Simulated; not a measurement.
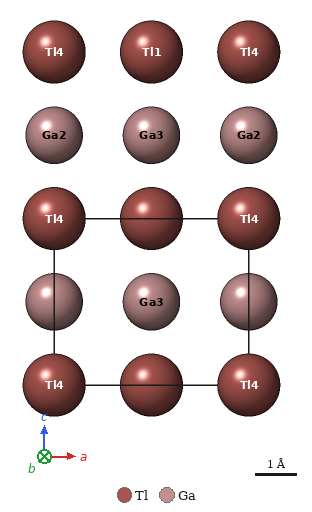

This is the input geometry for a relaxation of crystalline TlGa (a generated structure, set up in P4/mmm). The picture is a spheres-only view of the cell of the calculation, repeated 1 × 1 × 2 with one cell outlined, seen along the b axis.

The start is a swapped structure.

All numbers below come from DFT, PAW plane waves, r2SCAN.

The input:
```yaml
crystal:
  lattice:
    - [4.84264, 0.0, 0.0]
    - [0.0, 4.84264, 0.0]
    - [0.0, 0.0, 4.144474]
  atoms:
    - { symbol: Tl, position: [0.5, 0.5, 0.0] }
    - { symbol: Ga, position: [0.0, 0.5, 0.5] }
    - { symbol: Ga, position: [0.5, 0.0, 0.5] }
    - { symbol: Tl, position: [0.0, 0.0, 0.0] }
  symmetry: { tolerance: 0.0003 }
kpoints:
  mp_grid: { grid: [6, 6, 6], shift: [0, 0, 0] }
magnetization:
  spin_polarized: false
scf:
  occupations: { method: fermi_dirac, width: 0.013 }
  lower_state_search: "off"
hamiltonian:
  pseudopotentials: { kind: paw }
  xc: r2scan
basis:
  ecutwfc: 500
  fft_grid_basis: typed
relax:
  max_steps: 80
  cell: { p_target: 0.0 }
  f_tol: 0.03
output:
  forces: true
  stress: true
  eigenvalues: true
  bader: true
  populations: true
  elf: true
  write_potential: true
  volumetric_format: npy
  dos:
    e_range: [-12, 8]
    de: 0.05
    projected: { site_lists: { Ga: [Ga], Tl: [Tl] } }
checkpoint:
  read: saved_state
```

Command:
```bash
dft run input.yaml --threads 2 --pin off --max-ram 3584MiB --backend cpu --events-out ev --progress --plain --runs-dir out
```

What does the optimiser find from here?

Answer. The energy falls by 12.0 meV per atom in 4 accepted moves (6 points after the start). All forces vanish by symmetry, so only the cell relaxes. The pressure goes from 0.41 to 0.00 GPa. The line search rejected the trial step at point 3 of the run, counted from 0. At 1 point the geometry stayed and the basis and grid were re-selected for the new cell (energy shift of 0.2 meV per atom at most each time). No atom moves by more than 0.005 Å relative to the cell. The volume changes by +1.0 %, with a = b 4.843 → 5.068 Å (+4.6 %), c 4.144 → 3.822 Å (−7.8 %). Some distances before and after: Tl1–Tl4 3.424 → 3.583 Å, Ga2–Tl4 3.187 → 3.174 Å. The space group stays P4/mmm (No. 123).

The structure at the end:

```
CELL_PARAMETERS angstrom
5.06780 0.00000 0.00000
0.00000 5.06780 0.00000
0.00000 0.00000 3.82250
ATOMIC_POSITIONS crystal
Tl 0.50000 0.50000 0.00000
Ga 0.00000 0.50000 0.50000
Ga 0.50000 0.00000 0.50000
Tl 0.00000 0.00000 0.00000
```

After the run, drawn alike:

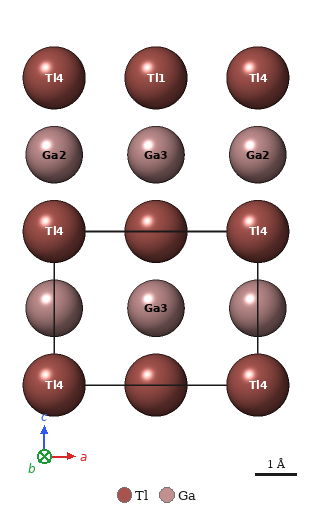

Cost: the run behind this (4 atoms in its input) took 1.7 min of wall time on 2 threads of Arm Neoverse V1, with a peak memory of 0.66 GiB. The host was shared with other jobs. The program was a development build.
